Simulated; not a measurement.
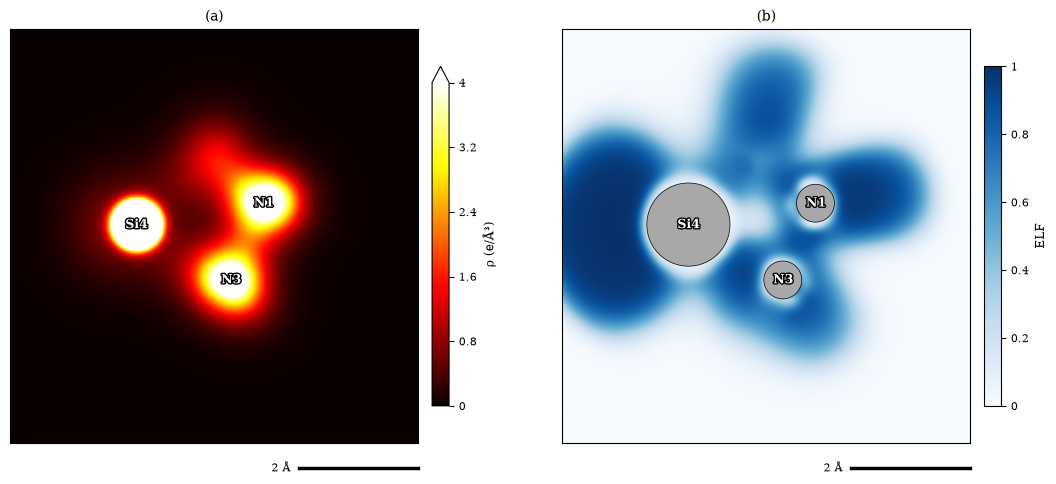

Figure 1: HN$_{3}$Si. (a) total electron density; (b) ELF on the plane of atoms N1, N3 and Si4. Grey discs cover the atomic cores in the ELF map.

Geometry: B3LYP-D3(BJ)/def2-SVP.

The calculation used an electronic-structure code, isolated molecule in a Gaussian basis; Kohn-Sham density functional theory, functional PBE0.

```csv
atom,x (Å),y (Å),z (Å)
N,-0.5793,0.5478,0.0388
N,0.4428,1.2644,0.2706
N,-0.1493,-0.6140,-0.6203
Si,1.1845,0.5035,-1.2194
H,-0.9029,-1.0976,-1.1199
```

Interpret the plot.

The plane passes through N and Si nuclei. Si–N (1.84 Å): the density is about 0.87 e/Å³ at the midpoint; the ELF peaks at about 0.90 between the atoms, as expected for a polar covalent bond. N–N (1.40 Å): ρ at the midpoint is about 2.2 e/Å³; the ELF peaks at about 0.85 between the atoms, as expected for a shared electron pair. The ELF also peaks beside Si4, N1 and N2, away from the bonds: lone-pair regions.

The run behind this (5 atoms in its input) needed 5.7 s on one thread of Arm Neoverse V1. Command: `dft run input.yaml --threads 1 --pin off --max-ram 2610MiB --events-out events.jsonl --progress --plain --runs-dir runs`. The host was shared, and the program was a development build.
